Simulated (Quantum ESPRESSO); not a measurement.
# The band structure of ZrS₂

A single layer of ZrS₂ with a hexagonal cell, 2.9 Å from its lowest to its highest nuclei; a = 3.689 Å in the plane. The bands below were computed with PBE in Quantum ESPRESSO (a plane-wave cutoff of 789 eV). Dots are the computed points. Zero is the top of the valence band.

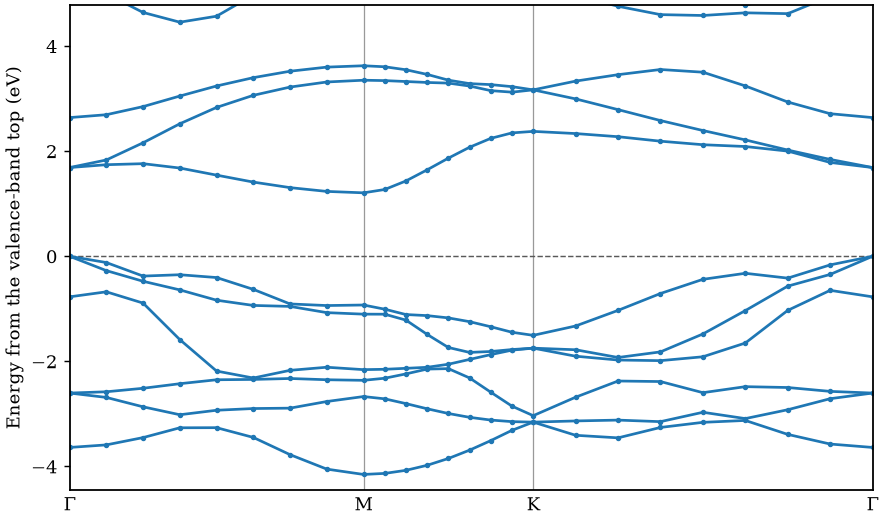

Along this path the valence-band top lies at Γ and the conduction-band bottom at M. That makes an indirect gap of 1.21 eV. Vertical transitions start at 1.69 eV, at Γ. The top valence bands (6 of them) reach down to −4.2 eV. Gaps from PBE tend to fall short of measured ones, often by a third or more.

| point | highest filled (eV) | lowest empty (eV) | difference (eV) |
| --- | --- | --- | --- |
| Γ | 0.00 | 1.69 | 1.69 |
| M | −0.93 | 1.21 | 2.14 |
| K | −1.50 | 2.38 | 3.88 |

Wall times in the study that this comes from, which may hold more runs than are used here (Quantum ESPRESSO's pw.x, PBE, ZrS2, 3 atoms, cutoff 58 Ry), all on 8 MPI ranks of Intel Xeon Platinum 8259CL at 2.50GHz (Skylake/Cascade Lake), shared host:

| run | k-mesh | wall time |
| --- | --- | --- |
| SCF | 9×9×1 | 23 s |
| bands at fixed density | – | 11 s |

Each time is that of one step. Some steps read the files of earlier runs, which need not all be listed here.

[This study's Quantum ESPRESSO runs used version 7.5.]
